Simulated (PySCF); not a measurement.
## Run report: As⁺, atomic calculation

System: As⁺, configuration 1s2 2s2 2p6 3s2 3p6 3d10 4s1 4p3, multiplicity 5.
Method: unrestricted PBE0, x2c-TZVPPall, spin-free X2C-1e, Gaussian nucleus (PySCF).

### Summary

| quantity | value |
| --- | --- |
| outcome | converged |
| total energy | −2259.8121 hartree |
| ⟨S²⟩ | 6.001 |
| SCF iterations | 6 |
| hardware | 1 CPU thread, shared host |
| CPU time | 0.61 s (integrals apart) |

### Notes

This is not the ground configuration of the species.

### Input
```python
from pyscf import gto, scf, dft, mp, cc
import basis_set_exchange as bse
mol = gto.M(atom="As 0 0 0", charge=1, spin=4, symmetry="D2h",
            basis=gto.basis.parse(bse.get_basis("x2c-TZVPPall", elements=["As"], fmt="nwchem")),
            nucmod="G")
mf = dft.UKS(mol, xc="PBE0").sfx2c1e()
mf.irrep_nelec = {'Ag': (6, 5), 'B1g': (1, 1), 'B2g': (1, 1), 'B3g': (1, 1), 'B1u': (3, 2), 'B2u': (3, 2), 'B3u': (3, 2)}
mf.kernel()
```

The script is an equivalent of what the driver set up; the driver started from orbitals of its own, so the log can be shorter than this script's would be, and it computed the properties (radii, ⟨L²⟩, response) afterwards. It held the occupations shell by shell, which the script's counts by irreducible representation don't always enforce.

### Log (extracts)
```
damping factor = 0
level_shift factor = 0
DIIS = <class 'pyscf.scf.diis.CDIIS'>
diis_start_cycle = 1
diis_space = 10
diis_damp = 0
SCF conv_tol = 1e-09
SCF conv_tol_grad = None
number electrons alpha = 18  beta = 14
XC functionals = PBE0
    C. Adamo and V. Barone.,  J. Chem. Phys. 110, 6158 (1999)
    M. Ernzerhof and G. E. Scuseria.,  J. Chem. Phys. 110, 5029 (1999)
cycle= 1 E= -2259.81078015147  delta_E= -0.00529  |g|= 0.112  |ddm|= 0.11
cycle= 2 E= -2259.81089919955  delta_E= -0.000119  |g|= 0.103  |ddm|= 0.0711
cycle= 3 E= -2259.81208573425  delta_E= -0.00119  |g|= 0.0018  |ddm|= 0.0332
cycle= 4 E= -2259.812086136  delta_E= -4.02e-07  |g|= 8.01e-05  |ddm|= 0.00102
cycle= 5 E= -2259.81208613724  delta_E= -1.25e-09  |g|= 8.95e-07  |ddm|= 5.3e-05
cycle= 6 E= -2259.81208613724  delta_E=    0  |g|= 3.58e-08  |ddm|= 2.2e-06
converged SCF energy = -2259.81208613724  <S^2> = 6.0010731  2S+1 = 5.0004292
```

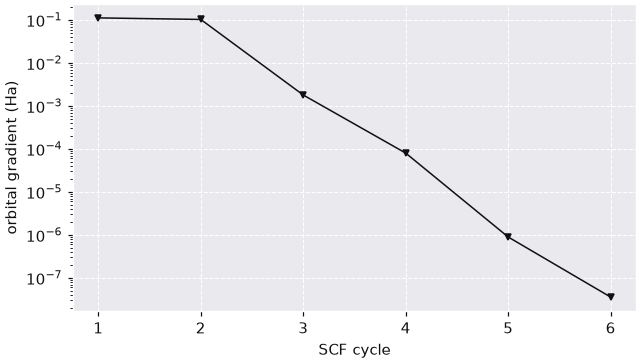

Figure 1. Convergence: orbital gradient against the SCF cycle. The residual falls at every step. It goes from 0.11 to 3.6×10⁻⁸ in 6 steps.

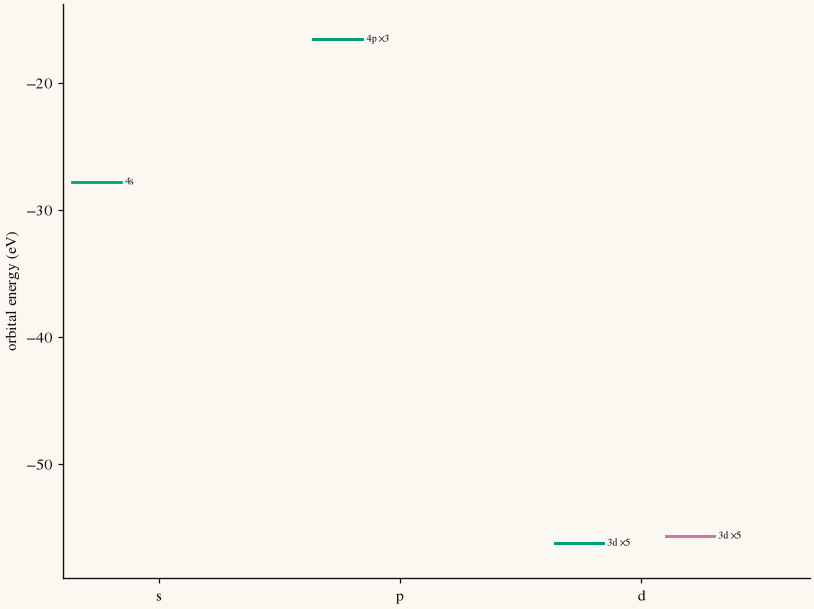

Figure 2. Orbital energies of the mean field, from the top down to −56.2 eV, by angular momentum, α spin at the left of each column and β at the right; ×n counts the orbitals under one label. Empty levels that the record names by l alone aren't drawn. The highest filled orbital is 4p α at −16.6 eV, the lowest empty one s β at −19.8 eV.
